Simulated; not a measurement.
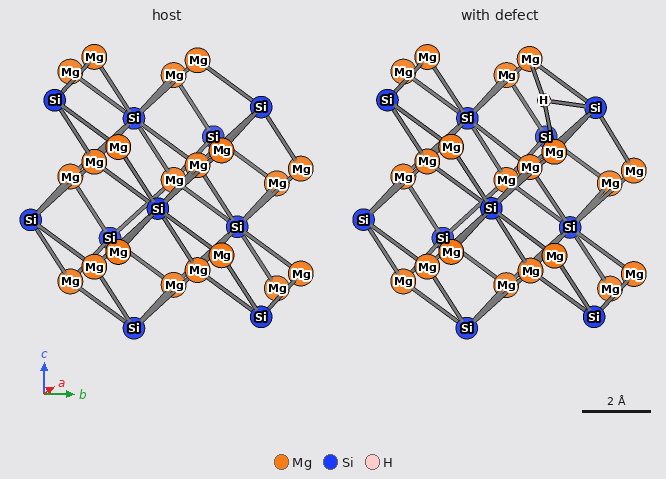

Left: perfect Mg2Si. Right: the same region with a pair of point defects, after relaxing the atoms in a supercell of 96 sites. The picture is a ball-and-stick view of the atoms within 5.2 Å of one point, seen from a free direction.

Theory: DFT, PBEsol, PAW, plane waves. Set-up: plane-wave cutoff 420 eV; k-point mesh 1 × 1 × 1; mesh shifted by (0.25, 0.25, 0.25); collinear spin. Fermi-Dirac smearing of 0.01 eV. The axes drawn are those of the host's conventional cell.

> Which defect is it?

A magnesium atom is replaced by hydrogen and an extra magnesium atom is put between the host's atoms (an interstitial), the two sites 2.7 Å apart.

The charge state of the cell is 0.

> How does the lattice respond?

In the host the Mg atom has 4 Si at 2.74 Å, 6 Mg at 3.16 Å; the H atom ends with 1 Si at 1.62 Å. The Mg atom starts at a place that has, in the undisturbed host, about 8 Mg at 2.73 to 2.74 Å, 6 Si at 3.16 to 3.17 Å around it and ends with 1 H at 2.49 Å, 4 Si at 2.71 to 2.81 Å. Of the host's atoms, a magnesium atom moves furthest from its site, by 0.11 Å. The H atom itself moves about 2.42 Å from where it was put, the exact value depending on how a shift of the host is counted. The Mg atom itself moves about 2.66 Å from where it was put, the exact value depending on how a shift of the host is counted. The cell's net moment is 0.99 μB.

Cost: the PBEsol relaxation behind this (97 atoms in its input) took 27 s of wall time on one NVIDIA GB200 GPU, with 8 threads of Arm Neoverse V2. Launch command: `dft run in.yaml --threads 8 --pin off --max-ram 118750MiB --runs-dir r --events-out ev --progress --plain --backend cuda --devices 0, --max-vram 170GiB`. The machine was shared with other jobs. The program was a development build.
